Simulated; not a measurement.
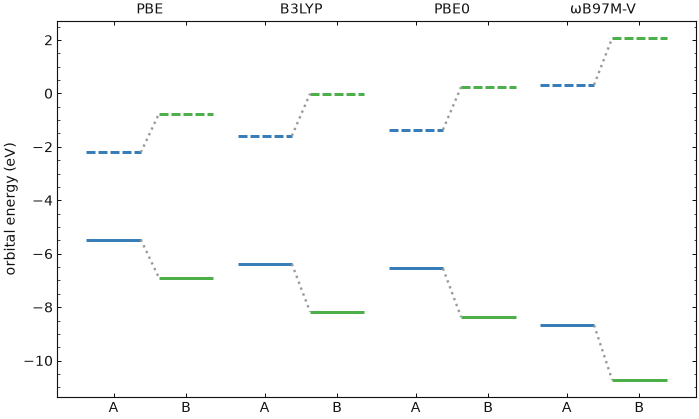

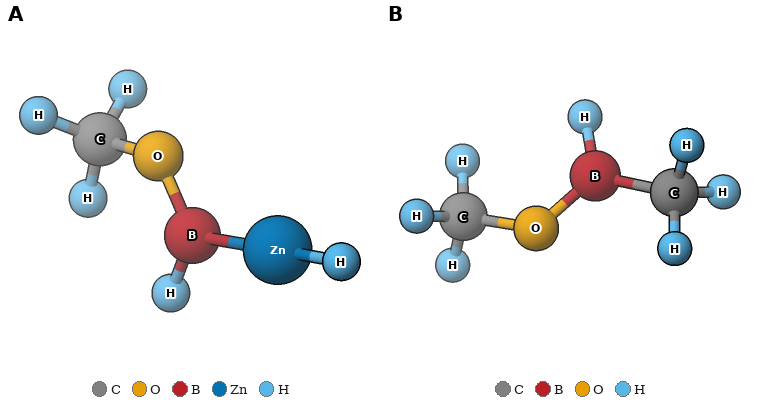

One change: A, CH₅BOZn (SMILES CO[BH][ZnH]), becomes B, C₂H₇BO (SMILES CBOC). ZnH on B is replaced by CH₃. HOMO (solid) and LUMO (dashed) computed in def2-TZVPP at PBE0-D4/def2-TZVP geometries, both minima by their frequencies, gas phase. Empty levels above zero depend strongly on the basis.

> What does the change do to HOMO and LUMO?

PBE: the HOMO falls by 1.43 eV, the LUMO rises by 1.44 eV, and the separation goes from 3.26 to 6.14 eV. B3LYP: the HOMO falls by 1.79 eV, the LUMO rises by 1.58 eV, and the separation goes from 4.80 to 8.16 eV. PBE0: the HOMO falls by 1.82 eV, the LUMO rises by 1.60 eV, and the separation goes from 5.20 to 8.61 eV. ωB97M-V: the HOMO falls by 2.05 eV, the LUMO rises by 1.75 eV, and the separation goes from 9.00 to 12.80 eV.

> Do the functionals agree on the effect?

They agree on the direction for both levels; the HOMO shift lies between −2.05 and −1.43 eV and the LUMO shift between 1.44 and 1.75 eV, while the separations themselves differ by up to 6.7 eV between functionals.

Note: one conformer of each flexible molecule.
